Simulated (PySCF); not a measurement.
C3H8OSi (SMILES C1CO[SiH2]C1)

Input file:

```
{"job": {"kind": "nmr", "xc": "PBE0", "basis": "pcSseg-1", "pop": false}, "charge": 0, "multiplicity": 1}
C      0.094200    -1.055900     0.347400
C      0.764700     0.101300    -0.269500
O      0.257600     1.356200     0.249900
Si    -1.341600     1.265200     0.409900
C     -1.433600    -0.658300     0.270900
H      0.277500    -1.990200    -0.138900
H      0.444300    -1.122400     1.367900
H      1.813600    -0.004200    -0.023500
H      0.630400     0.134800    -1.306000
H     -1.803000     1.690200     1.734300
H     -2.009200     1.617500    -0.765200
H     -1.940200    -0.961900    -0.641800
H     -2.012100    -1.176400     1.081500
```

Run with:

```sh
OMP_NUM_THREADS=1 python probes_run.py task.json out
```

Geometry: GFN2-xTB, MD frame at 250 fs, 400 K.

All numbers below come from PBE0/pcSseg-1, SCF density, gas phase, non-relativistic (PySCF 2.14.0).

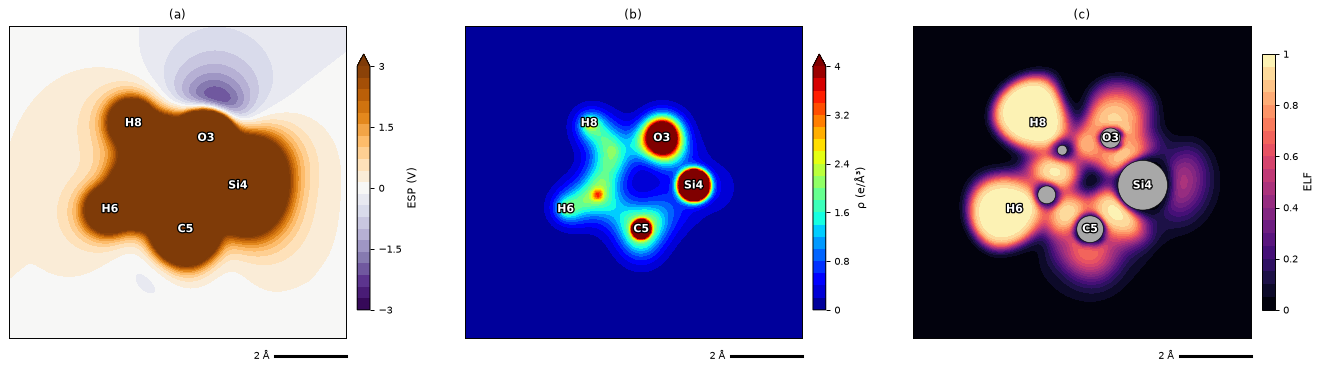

Figure 1. (a) electrostatic potential; (b) total electron density; (c) electron localisation function on the plane of atoms O3, Si4 and C5. Grey discs cover the atomic cores in the ELF map.

Q: Read the bonding off the picture.

A:
- The plane passes through O, Si, C and H nuclei.
- Si–O (1.61 Å): ρ is about 1.2 e/Å³ halfway; the ELF peaks at about 0.85 between the atoms, as expected for a polar covalent bond.
- C–Si (1.93 Å): ρ is about 0.9 e/Å³ halfway; the ELF peaks at about 0.95 between the atoms: a covalent bond.
- The ELF also peaks beside O3, away from the bonds: lone-pair regions.
- In this plane, outside the dense part of the molecule, the potential is most negative (−2.1 V) near O3.

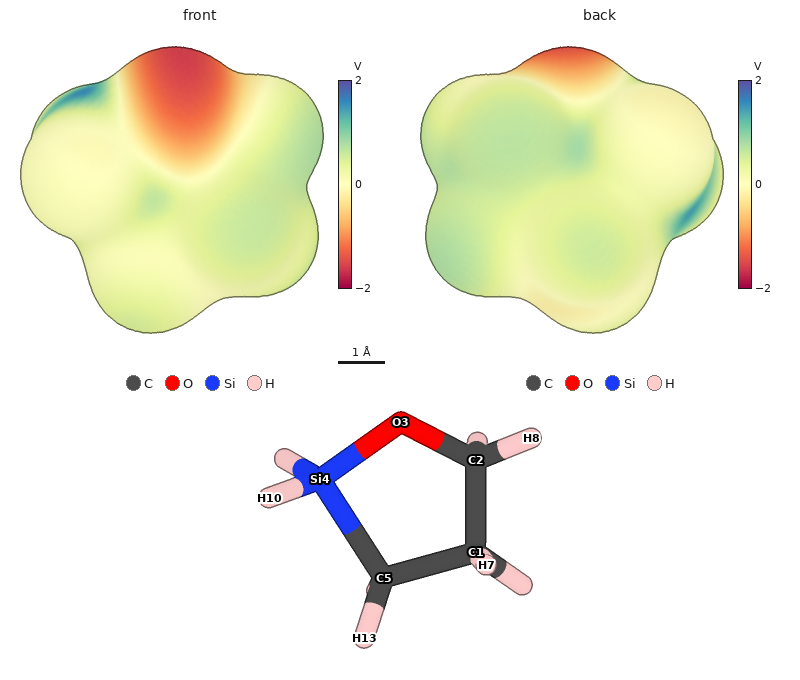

Figure 2. The electrostatic potential painted on the density surface at 0.002 e/bohr³, seen from the front and from behind; the colour scale runs from red (negative) to blue (positive). The bare structure is drawn below in the same view.

Q: Which sites attract a positive test charge, and which a negative one?

A: A positive charge is drawn to the negative regions and a negative charge to the positive ones. The most negative region (about −1.6 V) lies over O3, the most positive (about +1.4 V) over Si4. O3 is a likely acceptor of a hydrogen bond.

Run time: the PBE0/pcSseg-1 NMR shielding run behind this (13 atoms in its input) took 14 s on one thread of Intel Xeon Platinum 8488C, with a peak memory of 0.65 GiB. The host was shared, so the time is rough.
